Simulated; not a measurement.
```xyz
5
Lattice="4.7351 0.0000 0.0000 0.0000 4.7351 0.0000 0.0000 0.0000 6.8021" Properties=species:S:1:pos:R:3 pbc="T T T"
Ti    0.0000    0.0000    3.2268
Sb    2.3675    2.3675    5.8414
Se    2.3675    2.3675    1.6101
Se    0.0000    2.3675    4.3263
Se    2.3675    0.0000    4.3263
```

Space group P4mm; a structure generated by program, which may or may not match a known phase; spin-polarised.

Computed with an electronic-structure code, DFT PBE, scalar-relativistic, plane waves, PAW.

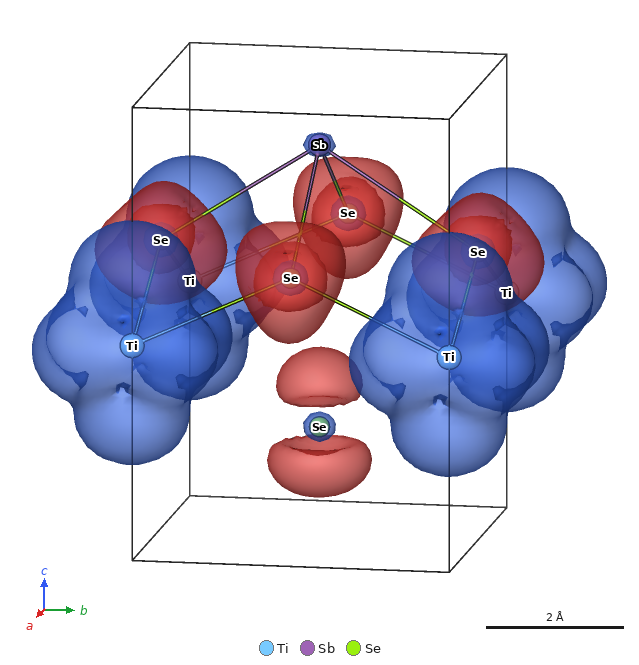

TiSbSe3. Isosurfaces of the spin density at +0.015 (blue) and −0.015 e/Å³ (red), seen slightly off an axis. Sticks mark near contacts.

The density is the valence pseudo-density of a PAW calculation; it isn't the true density close to the nuclei.

Question: Describe the spin distribution.

Answer: The largest spin moments sit on Ti: +1.0 μB in one cell of 5 atoms, with smaller moments on other sites: Se (up to −0.08 μB): parallel main moments, as they must be, since the calculation's own cell holds one magnetic site. The cell of the calculation (5 atoms) carries 1.0 μB of net spin moment.

The PBE cell relaxation behind this (5 atoms in its input) took 18 min of wall time on one thread of Intel Xeon at 2.5 GHz (Skylake/Cascade Lake), with a peak memory of 0.87 GiB. The host was shared with other jobs. The program was a development build.
